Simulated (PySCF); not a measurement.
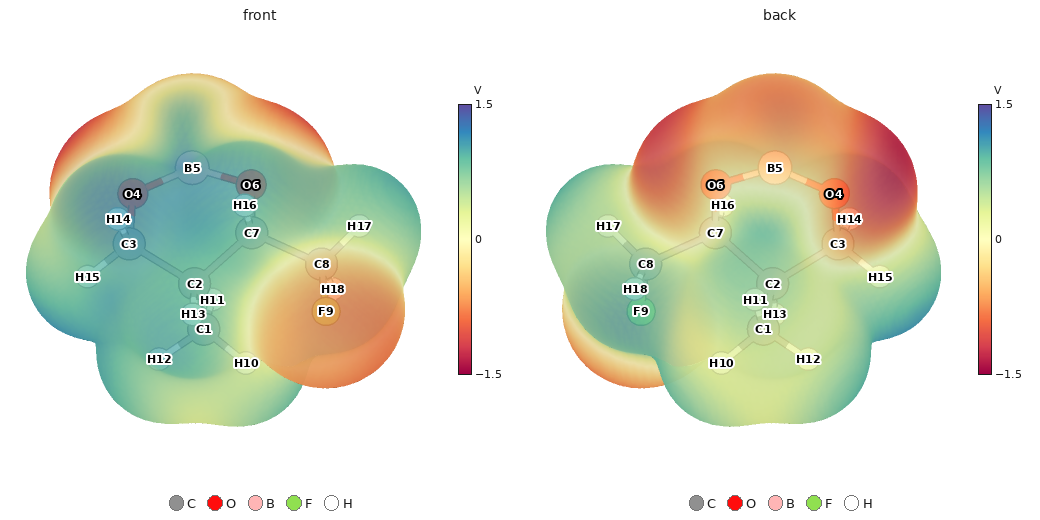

*C5H9BFO2 (doublet). The electrostatic potential painted on the density surface at 0.002 e/bohr³, seen from the front and from behind; red is negative and blue positive.*

Geometry: GFN2-xTB.

Level of theory: PySCF 2.14.0, density-fitted response routines, UKS B3LYP, pcH-1 on B C F H O, non-relativistic, mean-field spin-orbit, GIAO.

```yaml
atoms:
  - { symbol: C, position_ang: [-1.3559, -0.8471, 0.0347] }
  - { symbol: C, position_ang: [-0.4060, 0.2436, 0.5280] }
  - { symbol: C, position_ang: [-0.9053, 1.6295, 0.1068] }
  - { symbol: O, position_ang: [-0.7692, 1.8392, -1.3024] }
  - { symbol: B, position_ang: [0.1703, 1.1751, -1.9914] }
  - { symbol: O, position_ang: [1.0502, 0.3093, -1.4426] }
  - { symbol: C, position_ang: [1.0189, 0.0826, -0.0292] }
  - { symbol: C, position_ang: [1.6260, -1.2996, 0.2062] }
  - { symbol: F, position_ang: [1.6225, -1.6004, 1.5459] }
  - { symbol: H, position_ang: [-1.0922, -1.8112, 0.4612] }
  - { symbol: H, position_ang: [-1.3267, -0.9163, -1.0508] }
  - { symbol: H, position_ang: [-2.3738, -0.6116, 0.3368] }
  - { symbol: H, position_ang: [-0.3517, 0.2082, 1.6209] }
  - { symbol: H, position_ang: [-0.3387, 2.4162, 0.6185] }
  - { symbol: H, position_ang: [-1.9672, 1.7484, 0.3389] }
  - { symbol: H, position_ang: [1.6667, 0.8337, 0.4466] }
  - { symbol: H, position_ang: [2.6664, -1.3169, -0.1298] }
  - { symbol: H, position_ang: [1.0568, -2.0765, -0.3098] }
```

Question: Where is the surface potential most negative and most positive?

Answer: The most negative region (about −1.3 V) lies over O4, the most positive (about +1.1 V) over the B, C and H atoms. O4 is a likely acceptor of a hydrogen bond.

Cost: the PySCF run behind this (18 atoms in its input) needed 92 s of wall time on one thread of Arm Neoverse V2, with a peak memory of 1.1 GiB. The host was shared, so the time is rough.
